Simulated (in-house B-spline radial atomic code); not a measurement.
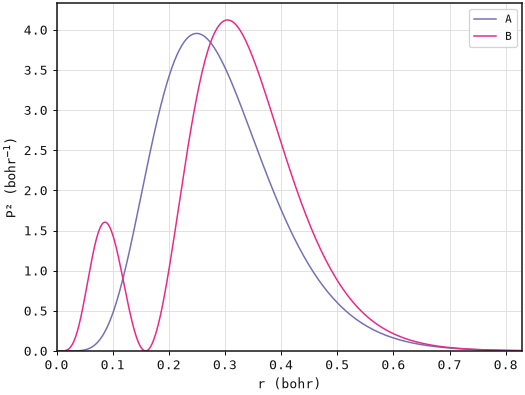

The americium ion Am⁴³⁺; electrons: [Kr] 4d10 4f6 (high spin). Theory: non-relativistic LC-wPBE, spin-polarised, spherical density, exact exchange averaged over the configuration, point nucleus, basis-set limit (computed with an in-house B-spline radial code).

```
Z = 95
electrons = 52.0
configuration = [Kr] 4d10 4f6
hamiltonian = nr
method = lc_wpbe
spin_polarised = True
exact_exchange = averaged over the configuration
```

Launched within a batch that task.json describes:
```bash
python run_scf.py task.json out
```

The plot shows the radial probability densities P² of 4f up and 4d up.

### Which curve belongs to which orbital?

A is 4f up; B is 4d up. 4f up: outer maximum at 0.250 bohr, ⟨r⟩ = 0.293 bohr, 0 nodes, eigenvalue −2092 eV; 4d up: outer maximum at 0.304 bohr, ⟨r⟩ = 0.319 bohr, 1 node, eigenvalue −2415 eV.

Time and hardware: the run behind this needed 0.44 s of wall time on one thread (processor not recorded).
